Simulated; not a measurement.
# Sn: a trial structure relaxed, part 2 of 2

Aim: relax Sn from this start, hcp type (P6_3/mmc, No. 194), and see where it ends.

DFT r2SCAN, scalar-relativistic, plane waves, PAW. The steps go on from the part before.

## 4. Full relaxation

input.yaml reads:

```yaml
crystal:
  lattice:
    - [3.3566770976, 0.0, 0.0]
    - [-1.6783385488, 2.9069676388, 0.0]
    - [0.0, 0.0, 5.4572902019]
  atoms:
    - { symbol: Sn, position: [0.3333333333, 0.6666666667, 0.25] }
    - { symbol: Sn, position: [0.6666666667, 0.3333333333, 0.75] }
basis:
  ecutwfc: 500
kpoints:
  mp_grid: { grid: [21, 21, 10] }
hamiltonian:
  xc: r2scan
scf:
  occupations: { method: gaussian, width: 0.1 }
output:
  forces: true
  stress: true
  eigenvalues: true
relax:
  adjacent_minimum: "off"
  f_tol: 0.01
  max_steps: 80
  cell: { stress_tol: 0.05 }
```

Output:

```text
Warning: RAYON_NUM_THREADS=1 ignored (pool sized by the plan → 1); use --threads N
Engine: dft, x86_64-unknown-linux-gnu
Pseudopotentials: kind: paw
Pseudopotential: Sn, paw, valence charge 14, recommended cutoff 500 eV (meta_gga), Sn.paw
Functional definition: r2SCAN
  parameter k0 = 0.174
  parameter k1 = 0.065
  parameter a1 = 4.9479
  exchange = r2scan_x(k0 = k0, k1 = k1, a1 = a1)
  correlation = r2scan_c
Crystal: 2 atoms, lattice volume = 53.251 Å³
Basis set: ecut = 500 eV, 1327 PW (Γ), exchange–correlation on 100×100×160 points (64 copies of the dense FFT grid, shifted against one another)
Bands: 18, of which v1, the nominal top of the filled ones, is band 14 counted from 1 (13 counted from 0)
Symmetry: 24 space group operations
Space group: P63/mmc (ITA 194), of the structure as read, at distance tolerance 3.8e-5 Å
k-points: 288 of 4410
Non-local potential: Sn, projectors of the file, l = 0: 2, l = 1: 2, l = 2: 2, l = 3: 2
PAW form: soft (Blöchl's): semilocal exchange-correlation on the pseudo side does not see the compensation charge
PAW frozen core: Sn, regenerated for the run's functional (the file was generated under x = pbe(κ = 0.804, μ = 0.2195149727645171), c = pbe(β = 0.06672455060314922))
PAW one-centre angular grid: Sn, 590 points (default); XC on 249 of its mesh's 2787 points in the sphere
Initial density: superposition of atomic densities (neutral atoms: chi_scale 0, normalization atom), corrected by the library's trained network
Initial wavefunctions: pseudopotential atomic-orbital guess
Functional: x = r2scan, c = r2scan; τ floored in thin density (d = 2e-4 eV/Å³)
SCF iter   1: F=—  HF=-12076.785215 eV  |F-HF|=—  |Δ(HF+E_count)|=         —  Δρ=5.43e-3  dr2=7.06e-3  dr2_τ=4.65e-4  ethr=1.77e-3  ⟨swp⟩=5.3  Hψ=25155  notcnv=0
preconditioner: auto → Kerker (q_TF=auto, 2.451 Å⁻¹)  [metal: Δε(μ)=0.021 eV  Ē_g=20.856 eV  σ=0.100 eV  W_gap=0.12  n_scr=22 (ndim 8)  ℏωp=26.9 eV  f_vac=0.000  D(μ)=0.75/eV (n_scr^D=2)]
SCF iter   2: F=—  HF=-12076.799591 eV  |F-HF|=—  |Δ(HF+E_count)|=   1.44e-2  Δρ=2.39e-3  dr2=1.57e-3  dr2_τ=5.01e-5  ethr=2.52e-5  ⟨swp⟩=2.0  Hψ=12530  notcnv=0  defer=94
SCF iter   3: F=—  HF=-12076.800715 eV  |F-HF|=—  |Δ(HF+E_count)|=   1.12e-3  Δρ=9.61e-4  dr2=3.39e-4  dr2_τ=8.38e-6  ethr=5.59e-6  ⟨swp⟩=2.0  Hψ=6233  notcnv=0  defer=94
SCF iter   4: F=—  HF=-12076.801035 eV  |F-HF|=—  |Δ(HF+E_count)|=   3.20e-4  Δρ=2.31e-4  dr2=3.67e-5  dr2_τ=1.16e-7  ethr=1.21e-6  ⟨swp⟩=2.7  Hψ=8410  notcnv=0  defer=94
SCF iter   5: F=—  HF=-12076.801088 eV  |F-HF|=—  |Δ(HF+E_count)|=   5.36e-5  Δρ=7.21e-5  dr2=2.79e-6  dr2_τ=5.82e-8  ethr=1.31e-7  ⟨swp⟩=2.0  Hψ=6251  notcnv=0  defer=94
SCF iter   6: F=—  HF=-12076.801091 eV  |F-HF|=—  |Δ(HF+E_count)|=   2.04e-6  Δρ=1.49e-5  dr2=1.20e-7  dr2_τ=2.58e-9  ethr=9.96e-9  ⟨swp⟩=2.0  Hψ=9141  notcnv=0  defer=94
SCF iter   7: F=-12076.801091 eV  HF=-12076.801091 eV  |F-HF|=3.93e-9  |Δ(HF+E_count)|=   1.22e-7  Δρ=5.96e-6  dr2=1.72e-8  dr2_τ=4.03e-10  ethr=3.57e-10  ⟨swp⟩=6.8  Hψ=20729  notcnv=0
SCF 1 converged in 7 iterations: F = -12076.801091 eV  dr2 = 1.72e-8
relax step   1: F+E_penalty+E_count = -12076.80109064 eV  Δ(F+E_penalty+E_count) = +0.000e0 eV  max|allowed force component| = 7.864e-17 eV/Å  Δτ_max = 0.0000 Å  P = +0.701 GPa  Ω = 53.251 Å³  (7 SCF iters, dr2 threshold 1.00e-7 eV, accepted)
Crystal: 2 atoms, lattice volume = 54.141 Å³
Basis set: ecut = 500 eV, 1389 PW (Γ), exchange–correlation on 100×100×160 points (64 copies of the dense FFT grid, shifted against one another)
Initial density: handed on by an earlier stage of this run
Initial wavefunctions: those handed on with the density
iter 1 solved again at ethr=3.91e-8 eV; its pass at ethr=3.10e-3 eV (dr2=1.09e-5 eV) is discarded
SCF iter   1: F=—  HF=-12076.796666 eV  |F-HF|=—  |Δ(HF+E_count)|=         —  Δρ=2.20e-4  dr2=2.56e-5  dr2_τ=1.32e-3  ethr=3.91e-8  ⟨swp⟩=3.8  Hψ=36623  notcnv=0
eigensolver tolerance schedule calibrated: the retry pair's looser diagonalisation under-reported the residual by θ = 0.57 (0.12/decade); ethr = c·dr2/N_el runs at the constant in force after the calibration composes with the one it found (an armed cap, an earlier calibration), c = 7.3e-2
preconditioner: auto → Kerker (q_TF=auto, 2.444 Å⁻¹)  [metal: Δε(μ)=0.010 eV  Ē_g=20.722 eV  σ=0.100 eV  W_gap=0.06  n_scr=22 (ndim 8)  ℏωp=26.7 eV  f_vac=0.000  D(μ)=0.86/eV (n_scr^D=2)]
SCF iter   2: F=—  HF=-12076.802783 eV  |F-HF|=—  |Δ(HF+E_count)|=   6.12e-3  Δρ=1.66e-4  dr2=1.05e-5  dr2_τ=1.20e-7  ethr=3.91e-8  ⟨swp⟩=3.0  Hψ=10335  notcnv=0
SCF iter   3: F=—  HF=-12076.802793 eV  |F-HF|=—  |Δ(HF+E_count)|=   9.53e-6  Δρ=6.16e-5  dr2=1.46e-6  dr2_τ=1.21e-7  ethr=2.74e-8  ⟨swp⟩=2.6  Hψ=9194  notcnv=0
SCF iter   4: F=-12076.802795 eV  HF=-12076.802795 eV  |F-HF|=2.58e-7  |Δ(HF+E_count)|=   1.72e-6  Δρ=1.71e-5  dr2=1.81e-7  dr2_τ=1.15e-8  ethr=5.22e-10  ⟨swp⟩=4.3  Hψ=25362  notcnv=0
SCF 2 converged in 4 iterations: F = -12076.802795 eV  dr2 = 1.81e-7
relax step   2: F+E_penalty+E_count = -12076.80279476 eV  Δ(F+E_penalty+E_count) = -1.704e-3 eV  max|allowed force component| = 6.939e-17 eV/Å  Δτ_max = 0.0000 Å  P = -0.175 GPa  Ω = 54.141 Å³  energy of the carried Pulay correction = -2.804e-5 eV  (4 SCF iters, dr2 threshold 2.00e-7 eV, accepted)
Crystal: 2 atoms, lattice volume = 54.022 Å³
Basis set: ecut = 500 eV, 1365 PW (Γ), exchange–correlation on 100×100×160 points (64 copies of the dense FFT grid, shifted against one another)
iter 1 solved again at ethr=2.78e-8 eV; its pass at ethr=3.10e-3 eV (dr2=7.79e-6 eV) is discarded
SCF iter   1: F=—  HF=-12076.802929 eV  |F-HF|=—  |Δ(HF+E_count)|=         —  Δρ=1.00e-4  dr2=9.05e-6  dr2_τ=5.52e-5  ethr=2.78e-8  ⟨swp⟩=3.0  Hψ=33166  notcnv=0
preconditioner: auto → Kerker (q_TF=auto, 2.445 Å⁻¹)  [metal: Δε(μ)=0.023 eV  Ē_g=20.729 eV  σ=0.100 eV  W_gap=0.13  n_scr=22 (ndim 8)  ℏωp=26.7 eV  f_vac=0.000  D(μ)=0.93/eV (n_scr^D=2)]
SCF iter   2: F=—  HF=-12076.803127 eV  |F-HF|=—  |Δ(HF+E_count)|=   1.99e-4  Δρ=4.45e-5  dr2=1.14e-6  dr2_τ=1.65e-8  ethr=2.78e-8  ⟨swp⟩=2.3  Hψ=9353  notcnv=0
SCF iter   3: F=—  HF=-12076.803128 eV  |F-HF|=—  |Δ(HF+E_count)|=   9.42e-7  Δρ=2.47e-5  dr2=4.28e-7  dr2_τ=5.88e-9  ethr=7.14e-10  ⟨swp⟩=6.9  Hψ=22321  notcnv=0
SCF iter   4: F=-12076.803128 eV  HF=-12076.803128 eV  |F-HF|=9.37e-9  |Δ(HF+E_count)|=   2.65e-7  Δρ=7.55e-6  dr2=4.21e-8  dr2_τ=3.01e-10  ethr=7.14e-10  ⟨swp⟩=5.9  Hψ=20518  notcnv=0
SCF 3 converged in 4 iterations: F = -12076.803128 eV  dr2 = 4.21e-8
relax step   3: F+E_penalty+E_count = -12076.80312845 eV  Δ(F+E_penalty+E_count) = -3.337e-4 eV  max|allowed force component| = 1.434e-16 eV/Å  Δτ_max = 0.0000 Å  P = -0.052 GPa  Ω = 54.022 Å³  energy of the carried Pulay correction = -2.461e-5 eV  (4 SCF iters, dr2 threshold 2.00e-7 eV, accepted)
[... 11 lines left out ...]
relax step   4: F+E_penalty+E_count = -12076.80401503 eV  Δ(F+E_penalty+E_count) = -8.866e-4 eV  max|allowed force component| = 7.401e-17 eV/Å  Δτ_max = 0.0000 Å  P = +0.130 GPa  Ω = 53.863 Å³  energy of the carried Pulay correction = -2.074e-5 eV  (6 SCF iters, dr2 threshold 6.59e-8 eV, accepted)
[... 12 lines left out ...]
relax step   5: F+E_penalty+E_count = -12076.79995372 eV  Δ(F+E_penalty+E_count) = +4.061e-3 eV  max|allowed force component| = 1.018e-16 eV/Å  Δτ_max = 0.0000 Å  P = +0.444 GPa  Ω = 53.689 Å³  energy of the carried Pulay correction = -1.893e-5 eV  (7 SCF iters, dr2 threshold 2.00e-7 eV, rejected (line search))
[... 16 lines left out ...]
relax step   6: F+E_penalty+E_count = -12076.80451333 eV  Δ(F+E_penalty+E_count) = -4.983e-4 eV  max|allowed force component| = 1.480e-16 eV/Å  Δτ_max = 0.0000 Å  P = +0.063 GPa  Ω = 53.944 Å³  energy of the carried Pulay correction = -2.378e-5 eV  (10 SCF iters, accepted)
[... 8 lines left out ...]
relax step   7: F+E_penalty+E_count = -12076.80495362 eV  Δ(F+E_penalty+E_count) = -4.403e-4 eV  max|allowed force component| = 9.252e-18 eV/Å  Δτ_max = 0.0000 Å  P = +0.036 GPa  Ω = 53.986 Å³  energy of the carried Pulay correction = -2.564e-5 eV  (4 SCF iters, dr2 threshold 1.67e-7 eV, accepted)
[... 9 lines left out ...]
relax step   8: F+E_penalty+E_count = -12076.80506513 eV  Δ(F+E_penalty+E_count) = -1.115e-4 eV  max|allowed force component| = 0.000e0 eV/Å  Δτ_max = 0.0000 Å  P = +0.024 GPa  Ω = 54.011 Å³  energy of the carried Pulay correction = -2.689e-5 eV  (5 SCF iters, dr2 threshold 6.06e-8 eV, accepted)
Basis set: ecut = 500 eV, 1353 PW (Γ), exchange–correlation on 100×100×180 points (64 copies of the dense FFT grid, shifted against one another)
Initial wavefunctions: pseudopotential atomic-orbital guess (no wavefunctions were taken with the density)
iter 1 solved again at ethr=3.17e-7 eV; its pass at ethr=3.10e-3 eV (dr2=8.88e-5 eV) is discarded
SCF iter   1: F=—  HF=-12076.805117 eV  |F-HF|=—  |Δ(HF+E_count)|=         —  Δρ=1.43e-5  dr2=3.65e-8  dr2_τ=8.58e-8  ethr=3.17e-7  ⟨swp⟩=2.5  Hψ=37064  notcnv=0
eigensolver tolerance schedule: the retry pair's looser diagonalisation over-reported the residual by 2432.46 of it (diagonalisation noise at 0.33 of the residual, at the tolerance the schedule requests for it); recorded, not acted on — ethr = c·dr2/N_el stays at c = 1.0e-1
preconditioner: auto → Kerker (q_TF=auto, 2.445 Å⁻¹)  [metal: Δε(μ)=0.023 eV  Ē_g=20.740 eV  σ=0.100 eV  W_gap=0.13  n_scr=10 (ndim 8)  ℏωp=26.7 eV  f_vac=0.000  D(μ)=1.18/eV (n_scr^D=2)]
SCF iter   2: F=—  HF=-12076.805117 eV  |F-HF|=—  |Δ(HF+E_count)|=   1.20e-7  Δρ=7.89e-6  dr2=1.69e-8  dr2_τ=1.15e-9  ethr=1.30e-10  ⟨swp⟩=2.8  Hψ=9637  notcnv=0
SCF iter   3: F=—  HF=-12076.805117 eV  |F-HF|=—  |Δ(HF+E_count)|=   2.94e-8  Δρ=1.86e-6  dr2=2.53e-9  dr2_τ=1.35e-10  ethr=6.05e-11  ⟨swp⟩=2.0  Hψ=6333  notcnv=0
SCF iter   4: F=—  HF=-12076.805117 eV  |F-HF|=—  |Δ(HF+E_count)|=  3.09e-11  Δρ=8.02e-7  dr2=1.92e-10  dr2_τ=1.38e-11  ethr=9.02e-12  ⟨swp⟩=2.0  Hψ=6372  notcnv=0
SCF iter   5: F=-12076.805117 eV  HF=-12076.805117 eV  |F-HF|=7.28e-12  |Δ(HF+E_count)|=  3.11e-10  Δρ=9.57e-8  dr2=2.71e-12  dr2_τ=8.63e-13  ethr=1.00e-12  ⟨swp⟩=4.9  Hψ=26198  notcnv=0
SCF 9 converged in 5 iterations: F = -12076.805117 eV  dr2 = 2.71e-12
relax step   9: F+E_penalty+E_count = -12076.80511714 eV  Δ(F+E_penalty+E_count) = -5.201e-5 eV  max|allowed force component| = 2.776e-17 eV/Å  Δτ_max = 0.0000 Å  P = +0.026 GPa  Ω = 54.011 Å³  stress off target by 3.65e-2 GPa  SCF on the basis re-selected at this cell (its energy is not comparable with the rows above)  (5 SCF iters)
basis re-selected at this cell: Δ(F+E_penalty+E_count) = -5.201e-5 eV, ΔP = +0.001 GPa vs the last step (what re-selecting the basis moved, of the pressure what is left beyond the Pulay correction that the steps carried, after the strain that the cell walked since its last selection, with what the two solves' SCF thresholds leave and, on support functions, any second-order correction that the steps lacked; it is no measure of the basis error at this ecutwfc). The dense FFT grid was sized anew with the basis: this SCF ran on 25×25×45 points, the steps before it on 25×25×40, so part of this shift can come from that change (see relax.cell in the input reference). This SCF's stress stands 3.65e-2 GPa from its target on what of the cell is left free (relax.cell.stress_tol is 5.00e-2 GPa) and its largest allowed force component is 2.78e-17 eV/Å (relax.f_tol is 1.00e-2 eV/Å): within both
SCF converged after 5 iterations
Free energy (F): -12076.805117 eV
Harris-Foulkes:  -12076.805117 eV  (|F-HF|=7.28e-12)
Internal energy: -12076.799204 eV  (E = F + TS)
E sigma→0 (E₀):  -12076.802161 eV
Entropy (-TS):   -0.005913 eV (-2.957 meV/atom)
Fermi energy:    10.908142 eV
--- Per-component energies (eV) ---
  E_band       = -177.852663
  E_kinetic    = 371.387130
  E_local      = -1639.317957  (includes V_loc(G=0)·N_el)
  E_nonlocal   = -66.324931
  E_hartree    = 1037.610222
  E_xc         = -750.064498
  E_vxc        = -210.056799  (∫ρ·V_xc dr)
  E_paw        = -8315.172485  (= ΣΔE_a)
  E_vpaw       = -722.324794  (= ΣTr[D̂ρ^β])
  E_aug_tail   = -0.000001  (compensation charges beyond the density's cutoff)
  E_vtau       = 13.564237  (kinetic-family band-sum trace: ∫τ·v_τ [+ j·A + Jᵃ·Aᵃ] dr)
  E_ewald      = -2716.387324
  E_core_change = 1.470640  (= ΣΔE_core)
  E_smearing   = -0.005913  (= −TS)
  E_closure    = 0.000000  (closes the sum)
  Σ components = -12076.805117   (vs F -12076.805117, Δ=0.00e0)
--- Forces (eV/Å), atoms counted from 1 ---
  atom   1  Sn    -0.00000000     0.00000000     0.00000000
  atom   2  Sn    -0.00000000    -0.00000000     0.00000000
  max |Σ_I F_I| component: 2.78e-17 eV/Å
--- Stress (GPa, compression-positive) ---
        0.036488       0.000000       0.000000
        0.000000       0.036488       0.000000
        0.000000       0.000000       0.003942
  P = ⅓ Tr σ = 0.0256 GPa (0.256 kbar)
--- Band table (eV; the first three rows and the last of 288) ---
  k-point 0: bands = ["-11.4182", "-11.4084", "-11.3995", "-11.3995", "-11.3894", "-11.3894", "-11.3334", "-11.3334", "-11.2464", "-11.2464", "-0.8339", "3.4419", "5.9084", "17.5392", "17.5392", "18.5141", "19.3058", "19.3058"]
  k-point 1: bands = ["-11.4178", "-11.4085", "-11.4006", "-11.4006", "-11.3903", "-11.3903", "-11.3299", "-11.3299", "-11.2479", "-11.2479", "-0.7821", "3.0856", "6.3698", "17.5812", "17.5812", "17.7779", "19.2732", "19.2732"]
  k-point 2: bands = ["-11.4167", "-11.4087", "-11.4030", "-11.4030", "-11.3929", "-11.3929", "-11.3207", "-11.3207", "-11.2522", "-11.2522", "-0.6265", "2.3927", "7.3777", "16.3039", "17.7048", "17.7048", "19.1702", "19.1702"]
  k-point 287: bands = ["-11.4088", "-11.4088", "-11.3513", "-11.3513", "-11.3169", "-11.3169", "-11.3147", "-11.3147", "-11.2410", "-11.2410", "5.7562", "5.7562", "7.8692", "7.8692", "8.8657", "8.8657", "15.9608", "15.9608"]
--- Relaxed structure (8 steps of the walk, 7 accepted, 1 SCFs on fresh bases) ---
  F+E_penalty+E_count = -12076.80511714 eV   max|allowed force component| = 2.776e-17 eV/Å   (the final SCF, on the basis selected at the relaxed cell)
  cell:  # Å, volume = 54.0114 Å³
    - [3.324680042720939, 0.0, 0.0]
    - [-1.6623400213604695, 2.8792573764514664, 0.0]
    - [0.0, 0.0, 5.642281608630185]
  atoms:
    - { symbol: Sn, position: [0.33333333333333337, 0.6666666666666667, 0.25] }
    - { symbol: Sn, position: [0.6666666666666667, 0.33333333333333337, 0.7499999999999999] }
```

It took 2.4 min on 1 thread of an x86-64 CPU, shared host; peak memory 0.75 GiB.

Relaxation path:

| step | energy from step 1 (eV/cell) | largest force component (eV/Å) | pressure (GPa) | volume (Å³) |
| --- | --- | --- | --- | --- |
| 1 | 0.0000 | 0.0000 | 0.70 | 53.25 |
| 2 | -0.0017 | 0.0000 | -0.17 | 54.14 |
| 3 | -0.0020 | 0.0000 | -0.05 | 54.02 |
| 4 | -0.0029 | 0.0000 | 0.13 | 53.86 |
| 5 | 0.0011 | 0.0000 | 0.44 | 53.69 |
| 6 | -0.0034 | 0.0000 | 0.06 | 53.94 |
| 7 | -0.0039 | 0.0000 | 0.04 | 53.99 |
| 8 | -0.0040 | 0.0000 | 0.02 | 54.01 |
| 9 | -0.0040 | 0.0000 | 0.03 | 54.01 |

Step 1 is the start. Step 9 repeats the geometry before it on a plane-wave basis chosen anew for that cell, so its energy need not be comparable with the rows above. The walk judges its steps with a correction for the finite basis (Pulay term) that this column leaves out, so accepted steps can climb here and lower ones be refused.

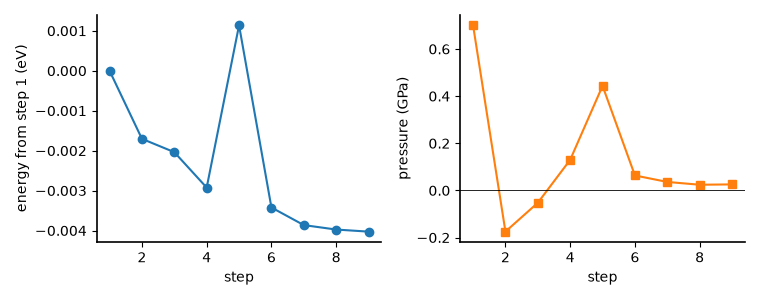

Energy and pressure along the relaxation.

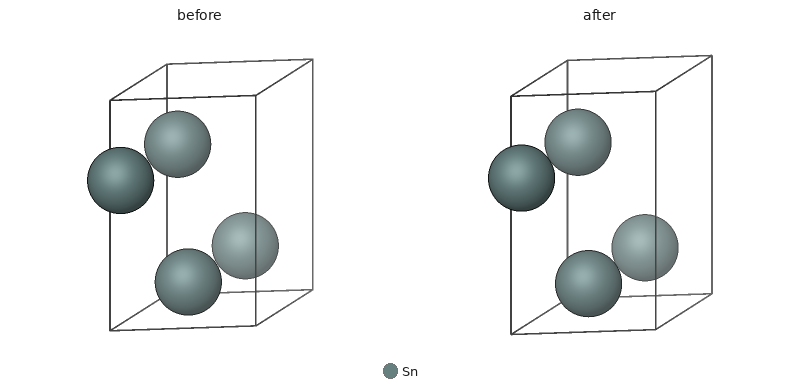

The structure before (left) and after (right) the relaxation, drawn at the same scale.

|  | before | after | change |
| --- | --- | --- | --- |
| a (Å) | 3.357 | 3.325 | -1.0 % |
| b (Å) | 3.357 | 3.325 | -1.0 % |
| c (Å) | 5.457 | 5.642 | +3.4 % |
| volume (Å³/atom) | 26.63 | 27.01 | +1.4 % |
| shortest distance (Å) | 3.347 | 3.325 | -0.7 % |
| space group (0.01 Å) | P6_3/mmc | P6_3/mmc | same |

The run keeps the 24 symmetry operations of the start, so it could not have lowered the symmetry.

## 5. Results

This closing draws on all 2 parts. Changes of volume or cell count from the first structure of part 1.

| quantity | value |
| --- | --- |
| cell | a = 3.325 Å, b = 3.325 Å, c = 5.642 Å, α = 90.00°, β = 90.00°, γ = 120.00° |
| space group | P6_3/mmc (No. 194) |
| volume | 27.01 Å³/atom |
| gap on the mesh | none (metal) |

**Reading.** The space group stayed P6_3/mmc, and from the first guess the volume went from 38.67 to 27.01 Å³/atom.
